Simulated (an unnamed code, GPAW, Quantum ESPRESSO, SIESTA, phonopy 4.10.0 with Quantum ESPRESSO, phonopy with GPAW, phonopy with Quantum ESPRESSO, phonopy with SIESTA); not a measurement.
# TlBiS3 (Pm-3m): modes at Γ in several programs

Wanted: relaxed cell and Γ modes of TlBiS3 (Pm-3m), from more than one program.

Main program and level: Quantum ESPRESSO 7.5; DFT LDA, scalar-relativistic, plane waves, JTH PAW pseudopotentials (first level).

The structure was built from a prototype and need not be the compound's stable phase.

## Step 1: The structure

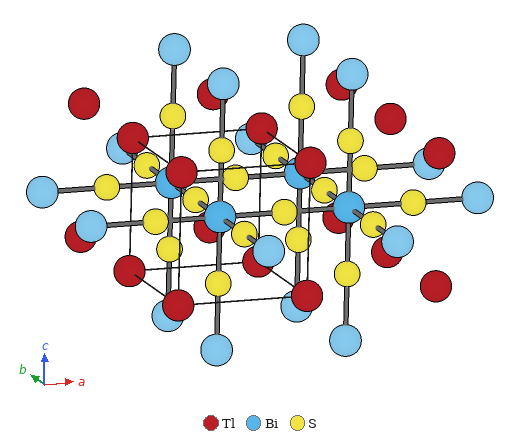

The starting structure, seen slightly off an axis (thallium red, bismuth blue, sulfur yellow). 2×2×1 cells are drawn. Some periodic images of atoms are drawn too.

## Step 2: A probe with smearing

A cheap run with smearing and empty bands tells whether the crystal has a gap, which sets the smearing width and the k meshes later on.

This step: DFT LDA, scalar-relativistic, plane waves, PAW; PAW set soft_1 (unnamed code).

Input file input.yaml:

```yaml
crystal:
  lattice:
    - [5.096, 0.0, 0.0]
    - [0.0, 5.096, 0.0]
    - [0.0, 0.0, 5.096]
  atoms:
    - { symbol: Tl, position: [0.0, 0.0, 0.0] }
    - { symbol: Bi, position: [0.5, 0.5, 0.5] }
    - { symbol: S, position: [0.5, 0.5, 0.0] }
    - { symbol: S, position: [0.5, 0.0, 0.5] }
    - { symbol: S, position: [0.0, 0.5, 0.5] }
kpoints:
  mp_grid: { grid: [4, 4, 4] }
hamiltonian:
  xc: lda
  pseudopotentials: { kind: paw, paw: { folder: soft_1 }, xc_functional: pbe }
scf:
  occupations: { method: gaussian, width: 0.1 }
output:
  forces: true
  stress: true
  eigenvalues: true
```

Run with:

```
> dft run input.yaml --threads 4 --pin off --max-ram 9216MiB --backend cpu --events-out ev --progress --plain --runs-dir out
```

Numbers of over 12 decimals in the logs are rounded to 6 here.

Log:

```text
Engine: dft, aarch64-unknown-linux-gnu
Pseudopotentials: kind: paw
Pseudopotential: Tl, paw, valence charge 13, recommended cutoff 420 eV (normal), soft_1/Tl.paw
Pseudopotential: Bi, paw, valence charge 15, recommended cutoff 420 eV (normal), soft_1/Bi.paw
Pseudopotential: S, paw, valence charge 6, recommended cutoff 420 eV (normal), soft_1/S.paw
Functional definition: SPW92
  exchange = slater_x
  correlation = pw_c
Crystal: 5 atoms, lattice volume = 132.339 Å³
Basis set: ecut = 420 eV, 2553 PW (Γ)
Bands: 28, of which v1, the nominal top of the filled ones, is band 23 counted from 1 (22 counted from 0)
Symmetry: 48 space group operations
Space group: Pm-3m (ITA 221), of the structure as read, at distance tolerance 5.1e-5 Å
k-points: 10 of 64
Non-local potential: Tl, projectors of the file, l = 0: 2, l = 1: 2, l = 2: 2, l = 3: 1
Non-local potential: Bi, projectors of the file, l = 0: 2, l = 1: 2, l = 2: 2, l = 3: 1
[...]
--- Forces (eV/Å), atoms counted from 1 ---
  atom   1  Tl     0.00000000    -0.00000000     0.00000000
  atom   2  Bi     0.00000000    -0.00000000    -0.00000000
  atom   3  S      0.00000000    -0.00000000    -0.00000000
  atom   4  S      0.00000000     0.00000000     0.00000000
  atom   5  S      0.00000000     0.00000000    -0.00000000
  max |Σ_I F_I| component: 1.59e-29 eV/Å
--- Stress (GPa, compression-positive) ---
        0.516695       0.000000       0.000000
        0.000000       0.516695       0.000000
        0.000000       0.000000       0.516695
  P = ⅓ Tr σ = 0.5167 GPa (5.167 kbar)
--- Band table (eV; the first three rows and the last of 10) ---
  k-point 0: bands = [... 19 lower, 5.0117, 5.0117, 5.2291, 5.2291, 5.2291, 11.5342, 11.5342, 11.5342, ... 1 higher]
  k-point 1: bands = [... 19 lower, 4.8017, 5.0908, 5.2217, 5.2217, 5.6993, 9.8345, 10.8667, 10.8667, ... 1 higher]
  k-point 2: bands = [... 19 lower, 4.9634, 5.0118, 5.2911, 5.2911, 6.1080, 8.9829, 9.4202, 10.5300, ... 1 higher]
  k-point 9: bands = [... 19 lower, 4.9275, 6.3159, 6.3159, 6.3159, 7.6408, 7.6408, 7.6408, 8.6409, ... 1 higher]
[key lines of the parts left out:]
SCF converged after 8 iterations
Free energy (F): -25843.471246 eV
Fermi energy:    5.869776 eV
```

The job ended after 0.76 s (4 threads of Arm Neoverse V2, shared host; peak memory 0.38 GiB).

Numbers from this step:

```
pressure          : 0.5167 GPa
volume per atom   : 26.47 Å³
gap on the k-mesh : 0 eV
```

No gap opens on this mesh, so smearing is kept; the start stands at 0.52 GPa.

## Step 3: Relaxing the cell, Quantum ESPRESSO LDA

A level has its own equilibrium cell, which is sought here; levels that aren't relaxed below take the first one's cell. Plane waves with JTH PAW potentials: the basis doesn't move with the atoms and converges with the cutoff.

This step: DFT LDA, scalar-relativistic, plane waves, JTH PAW pseudopotentials (Quantum ESPRESSO 7.5).

Input file relax.py:

```python
import os
import numpy as np
from ase.io import read, write
from ase.calculators.espresso import Espresso, EspressoProfile
from ase.constraints import FixSymmetry
from ase.optimize import BFGS
from ase.filters import FrechetCellFilter

def calculator(label):
    return Espresso(profile=EspressoProfile(command='mpirun -n 4 pw.x -nk 4', pseudo_dir=os.path.abspath('pseudo')), directory=label,
                    pseudopotentials={'Tl': 'Tl.upf', 'Bi': 'Bi.upf', 'S': 'S.upf'}, kpts=(8, 8, 8),
                    input_data=dict(ecutwfc=54.0, ecutrho=270.0, occupations='smearing', smearing='fd', degauss=0.00735, conv_thr=1e-10,
                                    mixing_beta=0.7, electron_maxstep=200, tprnfor=True, tstress=True))

atoms = read('POSCAR')
atoms.set_constraint(FixSymmetry(atoms, symprec=1e-3))
atoms.calc = calculator('relax')
opt = BFGS(FrechetCellFilter(atoms), trajectory='relax.traj')
if not opt.run(fmax=0.002, steps=80):
    raise RuntimeError('relaxation not converged')
print('cell', atoms.cell.cellpar().round(4), 'volume per atom', round(atoms.get_volume() / len(atoms), 4))
```

Input file POSCAR:

```
Tl Bi S 
 1.0000000000000000
     5.0960000000000001    0.0000000000000000    0.0000000000000000
     0.0000000000000000    5.0960000000000001    0.0000000000000000
     0.0000000000000000    0.0000000000000000    5.0960000000000001
 Tl  Bi  S  
   1   1   3
Direct
  0.0000000000000000  0.0000000000000000  0.0000000000000000
  0.5000000000000000  0.5000000000000000  0.5000000000000000
  0.5000000000000000  0.5000000000000000  0.0000000000000000
  0.5000000000000000  0.0000000000000000  0.5000000000000000
  0.0000000000000000  0.5000000000000000  0.5000000000000000
```

Run with:

```
> python relax.py
```

Log:

```text
[clock times left out]
Step          Energy          fmax
BFGS:    0   -25713.118150        0.146199
BFGS:    1   -25713.119236        0.136771
BFGS:    2   -25713.128738        0.005674
BFGS:    3   -25713.128653        0.000025
cell [ 5.1279  5.1279  5.1279 90.     90.     90.    ] volume per atom 26.9677
```

Hardware: 4 MPI ranks.

Step by step:

```tsv
step	energy less that of the first step (eV)	volume (Å³)
1	0.0000	132.34
2	-0.0011	132.51
3	-0.0106	134.94
4	-0.0105	134.84
```

```tsv
conventional cell, symmetrised	before	after	change
a (Å)	5.096	5.128	+0.6 %
b (Å)	5.096	5.128	+0.6 %
c (Å)	5.096	5.128	+0.6 %
volume (Å³/atom)	26.47	26.97	+1.9 %
```

The relaxed structure:

```
Tl Bi S
1.0
     5.12788    0.00000    0.00000
     0.00000    5.12788    0.00000
     0.00000    0.00000    5.12788
Tl Bi S
1 1 3
Direct
  0.00000 0.00000 0.00000
  0.50000 0.50000 0.50000
  0.50000 0.50000 0.00000
  0.50000 0.00000 0.50000
  0.00000 0.50000 0.50000
```

Worked out from the results:

```
volume per atom : 26.97 Å³
```

The cutoff is raised for this step, since the stress converges more slowly than the forces and a low one would shrink the cell.

## Step 4: Forces on displaced atoms, Quantum ESPRESSO LDA (own cell)

At the zone centre all cells move alike, so single atoms of the unit cell are moved, by 0.03 Å along the few directions that symmetry leaves unlike.

Input file forces.py:

```python
import os
import numpy as np
from ase.io import read, write
from ase.calculators.espresso import Espresso, EspressoProfile
from glob import glob

def calculator(label):
    return Espresso(profile=EspressoProfile(command='mpirun -n 4 pw.x -nk 4', pseudo_dir=os.path.abspath('pseudo')), directory=label,
                    pseudopotentials={'Tl': 'Tl.upf', 'Bi': 'Bi.upf', 'S': 'S.upf'}, kpts=(8, 8, 8),
                    input_data=dict(ecutwfc=40.0, ecutrho=200.0, occupations='smearing', smearing='fd', degauss=0.00735, conv_thr=1e-10,
                                    mixing_beta=0.7, electron_maxstep=200, tprnfor=True, tstress=False))

forces = []
for name in sorted(glob('POSCAR-*')):
    atoms = read(name, format='vasp')
    atoms.calc = calculator(name.replace('POSCAR', 'disp'))
    forces.append(atoms.get_forces())
    print(name, 'energy', round(atoms.get_potential_energy(), 6), 'eV  largest force', round(float(abs(forces[-1]).max()), 5), 'eV/A', flush=True)
np.save('forces.npy', np.array(forces))
```

Input file POSCAR:

```
Tl Bi S 
 1.0000000000000000
     5.1278784000000011    0.0000000000000000    0.0000000000000000
     0.0000000000000000    5.1278784000000011    0.0000000000000000
     0.0000000000000000    0.0000000000000000    5.1278784000000011
 Tl  Bi  S  
   1   1   3
Direct
  0.0000000000000000  0.0000000000000000  0.0000000000000000
  0.5000000000000000  0.5000000000000000  0.5000000000000000
  0.5000000000000000  0.5000000000000000  0.0000000000000000
  0.5000000000000000  0.0000000000000000  0.5000000000000000
  0.0000000000000000  0.5000000000000000  0.5000000000000000
```

Input file displace.py:

```python
import phonopy
from phonopy.interface.calculator import read_crystal_structure, write_supercells_with_displacements

cell, info = read_crystal_structure('POSCAR', interface_mode='vasp')
ph = phonopy.Phonopy(cell, supercell_matrix=[1, 1, 1], primitive_matrix='P')
ph.generate_displacements(distance=0.03)
write_supercells_with_displacements('vasp', ph.supercell, ph.supercells_with_displacements)
ph.save('phonopy_disp.yaml')
print(len(ph.supercells_with_displacements), 'displaced supercells of', len(ph.supercell), 'atoms')
```

Run with:

```
> python displace.py
> python forces.py
```

Log:

```text
POSCAR-001 energy -25713.075587 eV  largest force 0.01459 eV/A
POSCAR-002 energy -25713.073321 eV  largest force 0.19488 eV/A
POSCAR-003 energy -25713.074027 eV  largest force 0.15134 eV/A
```

Hardware: 4 MPI ranks.

The largest force components lie between 0.015 and 0.19 eV/Å. The forces are taken at 40 Ry, well under the cutoff of the relaxation, so they carry a larger basis error.

## Step 5: Force constants by phonopy, Quantum ESPRESSO LDA (own cell)

Forces over shifts give the constants, symmetry fills in the rest, and the drift of the forces is removed so that the acoustic modes vanish at Γ.

Input file phonons.py:

```python
import numpy as np
import phonopy

ph = phonopy.load('phonopy_disp.yaml', produce_fc=False, is_nac=False)
f = np.load('forces.npy')
ph.forces = f - f.mean(axis=1, keepdims=True)
ph.produce_force_constants()
ph.symmetrize_force_constants()
ph.run_qpoints([[0, 0, 0]])
print('THz', np.round(ph.qpoints.frequencies[0], 3))
ph.set_irreps([0, 0, 0], degeneracy_tolerance=0.05)
ph.show_irreps()
```

Run with:

```
> python phonons.py
```

Log:

```text
THz [-3.32  -3.32  -3.32  -2.929 -2.929 -2.929 -0.697 -0.697 -0.697 -0.
  0.     0.     7.836  7.836  7.836]

-------------------------------
  Irreducible representations
-------------------------------
q-point: [0. 0. 0.]
Point group: m-3m
Point group at q-point: m-3m

Original rotation matrices:

     1         2         3         4         5         6
 --------  --------  --------  --------  --------  --------
  1  0  0  -1  0  0   0 -1  0   0  1  0  -1  0  0   1  0  0
  0  1  0   0 -1  0   1  0  0  -1  0  0   0 -1  0   0  1  0
  0  0  1   0  0 -1   0  0  1   0  0 -1   0  0  1   0  0 -1

     7         8         9        10        11        12
 --------  --------  --------  --------  --------  --------
  0  1  0   0 -1  0   1  0  0  -1  0  0   0 -1  0   0  1  0
 -1  0  0   1  0  0   0 -1  0   0  1  0  -1  0  0   1  0  0
  0  0  1   0  0 -1   0  0 -1   0  0  1   0  0 -1   0  0  1

    13        14        15        16        17        18
 --------  --------  --------  --------  --------  --------
 -1  0  0   1  0  0   0  1  0   0 -1  0   0  0  1   0  0 -1
  0  1  0   0 -1  0   1  0  0  -1  0  0   1  0  0  -1  0  0
  0  0 -1   0  0  1   0  0 -1   0  0  1   0  1  0   0 -1  0

    19        20        21        22        23        24
 --------  --------  --------  --------  --------  --------
  0  0  1   0  0 -1   0  0  1   0  0 -1   0  0  1   0  0 -1
  0 -1  0   0  1  0  -1  0  0   1  0  0   0  1  0   0 -1  0
  1  0  0  -1  0  0   0 -1  0   0  1  0  -1  0  0   1  0  0

    25        26        27        28        29        30
 --------  --------  --------  --------  --------  --------
  0  0 -1   0  0  1   0  0 -1   0  0  1   0  0 -1   0  0  1
  1  0  0  -1  0  0   0 -1  0   0  1  0  -1  0  0   1  0  0
  0 -1  0   0  1  0  -1  0  0   1  0  0   0  1  0   0 -1  0

    31        32        33        34        35        36
 --------  --------  --------  --------  --------  --------
  0  0 -1   0  0  1   0  1  0   0 -1  0   1  0  0  -1  0  0
[...]
37        38        39        40        41        42
 --------  --------  --------  --------  --------  --------
[...]
43        44        45        46        47        48
 --------  --------  --------  --------  --------  --------
[...]
Transformation matrix:

 1.000  0.000  0.000
 0.000  1.000  0.000
 0.000  0.000  1.000

Rotation matrices after transformation matrix:

     E         i        C4        S4       C4^2       sgh
 --------  --------  --------  --------  --------  --------
[...]
C4        S4       C4^2       sgh       C2        sgd
 --------  --------  --------  --------  --------  --------
[...]
C4^2       sgh       C2        sgd       C3        S6
 --------  --------  --------  --------  --------  --------
[...]
C2        sgd       C3        S6        C4        S4
 --------  --------  --------  --------  --------  --------
[...]
C3        S6        C2        sgd       C3        S6
 --------  --------  --------  --------  --------  --------
[...]
C4        S4        C3        S6        C4        S4
 --------  --------  --------  --------  --------  --------
[...]
0  1  0   0 -1  0   0  0  1   0  0 -1   0  0  1   0  0 -1
  1  0  0  -1  0  0   1  0  0  -1  0  0   0 -1  0   0  1  0

    C3        S6        C2        sgd       C3        S6
 --------  --------  --------  --------  --------  --------
  0 -1  0   0  1  0  -1  0  0   1  0  0   0 -1  0   0  1  0
  0  0  1   0  0 -1   0  0  1   0  0 -1   0  0 -1   0  0  1
 -1  0  0   1  0  0   0  1  0   0 -1  0   1  0  0  -1  0  0

    C2        sgd       C3        S6        C4        S4
 --------  --------  --------  --------  --------  --------
 -1  0  0   1  0  0   0  1  0   0 -1  0   1  0  0  -1  0  0
  0  0 -1   0  0  1   0  0 -1   0  0  1   0  0 -1   0  0  1
  0 -1  0   0  1  0  -1  0  0   1  0  0   0  1  0   0 -1  0

Character table:

  1 (  -3.320): T1u
    ( 3,   0.0) ( 3, 180.0) ( 1,   0.0) ( 1, 180.0) ( 1, 180.0) ( 1,   0.0)
    ( 1,   0.0) ( 1, 180.0) ( 1, 180.0) ( 1,   0.0) ( 1, 180.0) ( 1,   0.0)
    ( 1, 180.0) ( 1,   0.0) ( 1, 180.0) ( 1,   0.0) ( 0,   0.0) ( 0,   0.0)
    ( 1, 180.0) ( 1,   0.0) ( 0,   0.0) ( 0,   0.0) ( 1,   0.0) ( 1, 180.0)
    ( 0,   0.0) ( 0,   0.0) ( 1, 180.0) ( 1,   0.0) ( 0,   0.0) ( 0,   0.0)
    ( 1,   0.0) ( 1, 180.0) ( 0,   0.0) ( 0,   0.0) ( 1,   0.0) ( 1, 180.0)
    ( 0,   0.0) ( 0,   0.0) ( 1, 180.0) ( 1,   0.0) ( 0,   0.0) ( 0,   0.0)
    ( 1, 180.0) ( 1,   0.0) ( 0,   0.0) ( 0,   0.0) ( 1,   0.0) ( 1, 180.0)

  4 (  -2.929): T2u
    ( 3,   0.0) ( 3, 180.0) ( 1, 180.0) ( 1,   0.0) ( 1, 180.0) ( 1,   0.0)
    ( 1, 180.0) ( 1,   0.0) ( 1, 180.0) ( 1,   0.0) ( 1,   0.0) ( 1, 180.0)
    ( 1, 180.0) ( 1,   0.0) ( 1,   0.0) ( 1, 180.0) ( 0,   0.0) ( 0,   0.0)
    ( 1,   0.0) ( 1, 180.0) ( 0,   0.0) ( 0,   0.0) ( 1, 180.0) ( 1,   0.0)
    ( 0,   0.0) ( 0,   0.0) ( 1,   0.0) ( 1, 180.0) ( 0,   0.0) ( 0,   0.0)
    ( 1, 180.0) ( 1,   0.0) ( 0,   0.0) ( 0,   0.0) ( 1, 180.0) ( 1,   0.0)
    ( 0,   0.0) ( 0,   0.0) ( 1,   0.0) ( 1, 180.0) ( 0,   0.0) ( 0,   0.0)
    ( 1,   0.0) ( 1, 180.0) ( 0,   0.0) ( 0,   0.0) ( 1, 180.0) ( 1,   0.0)

  7 (  -0.697): T1u
[...]
10 (   0.000): T1u
[...]
13 (   7.836): T1u
    ( 3,   0.0) ( 3, 180.0) ( 1,   0.0) ( 1, 180.0) ( 1, 180.0) ( 1,   0.0)
    ( 1,   0.0) ( 1, 180.0) ( 1, 180.0) ( 1,   0.0) ( 1, 180.0) ( 1,   0.0)
    ( 1, 180.0) ( 1,   0.0) ( 1, 180.0) ( 1,   0.0) ( 0,   0.0) ( 0,   0.0)
    ( 1, 180.0) ( 1,   0.0) ( 0,   0.0) ( 0,   0.0) ( 1,   0.0) ( 1, 180.0)
    ( 0,   0.0) ( 0,   0.0) ( 1, 180.0) ( 1,   0.0) ( 0,   0.0) ( 0,   0.0)
    ( 1,   0.0) ( 1, 180.0) ( 0,   0.0) ( 0,   0.0) ( 1,   0.0) ( 1, 180.0)
    ( 0,   0.0) ( 0,   0.0) ( 1, 180.0) ( 1,   0.0) ( 0,   0.0) ( 0,   0.0)
    ( 1, 180.0) ( 1,   0.0) ( 0,   0.0) ( 0,   0.0) ( 1,   0.0) ( 1, 180.0)
```

Worked out from the results:

```
highest optical zone-centre mode (no LO-TO term) : 261.4 cm⁻¹
lowest optical zone-centre mode                  : -110.7 cm⁻¹
```

No LO-TO term; unit eigenvectors of the mass-weighted matrix. The modes at Γ (shares of kinetic energy by element, %) (negative means imaginary):

```tsv
mode	frequency (cm⁻¹)	symmetry	Tl %	Bi %	S %
1	-110.7	T1u	3	11	86
2	-110.7	T1u	3	11	86
3	-110.7	T1u	3	11	86
4	-97.7	T2u	0	0	100
5	-97.7	T2u	0	0	100
6	-97.7	T2u	0	0	100
7	-23.3	T1u	57	37	6
8	-23.3	T1u	57	37	6
9	-23.3	T1u	57	37	6
10	0.0	T1u	40	41	19
11	0.0	T1u	40	41	19
12	0.0	T1u	40	41	19
13	261.4	T1u	0	11	89
14	261.4	T1u	0	11	89
15	261.4	T1u	0	11	89
```

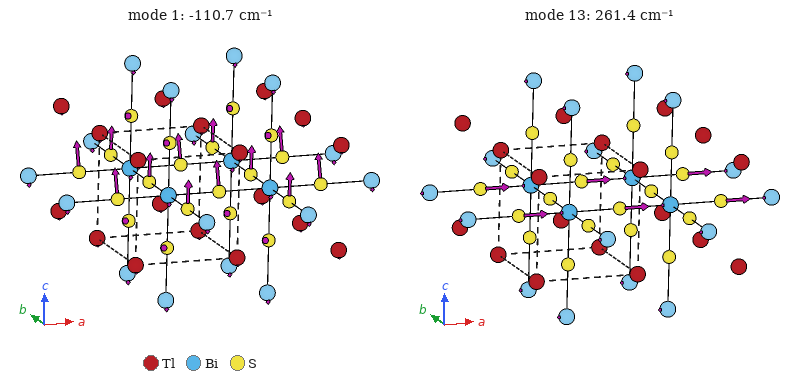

Displacement patterns of modes 1 and 13 at Γ; arrows are exaggerated. 2×2×1 cells are drawn. Some periodic images of atoms are drawn too.

The lowest optical mode at Γ is imaginary, 111i cm⁻¹.

## Step 6: Displaced cells, GPAW LDA

Plane waves don't move with the atoms and converge with the cutoff; the PAW setups add fixed atomic parts.

This step: DFT LDA, scalar-relativistic, plane waves, GPAW PAW setups (GPAW 26.7.0).

Input file forces.py:

```python
import os
import numpy as np
from ase.io import read, write
from gpaw import GPAW, PW, FermiDirac
from glob import glob
from ase.parallel import parprint, world

def calculator(label):
    return GPAW(mode=PW(500), xc='LDA', kpts={'size': (8, 8, 8), 'gamma': True}, occupations=FermiDirac(0.1),
                convergence={'forces': 1e-4, 'density': 1e-7}, maxiter=200, txt=label + '.txt')

forces = []
for name in sorted(glob('POSCAR-*')):
    atoms = read(name, format='vasp')
    atoms.calc = calculator(name.replace('POSCAR', 'disp'))
    forces.append(atoms.get_forces())
    parprint(name, 'energy', round(atoms.get_potential_energy(), 6), 'eV  largest force', round(float(abs(forces[-1]).max()), 5), 'eV/A', flush=True)
if world.rank == 0:
    np.save('forces.npy', np.array(forces))
```

POSCAR is that of step 4.

displace.py is that of step 4.

Run with:

```
> python displace.py
> mpirun -n 4 gpaw python forces.py
```

Log:

```text
POSCAR-001 energy -21.478648 eV  largest force 0.01556 eV/A
POSCAR-002 energy -21.476489 eV  largest force 0.18846 eV/A
POSCAR-003 energy -21.47717 eV  largest force 0.14708 eV/A
```

Numbers from this step:

* net force left over, by displaced cell: 1.00e-5, 3.00e-5, 3.00e-5 eV/Å

The largest force components lie between 0.016 and 0.19 eV/Å.

(Part 1 of 3 ends here.)

[Host names and launcher messages were left out of these logs when they were recorded.]

[Logs are printed without paths, hosts, clocks, repeated set-up lines and the standing remarks that a program may print on its own settings, such as how far it seeks lower states.]

[Hosts, paths, dates, database ids (printed as entryN), source tags and the programs' standing remarks are cut or masked in the printed files.]
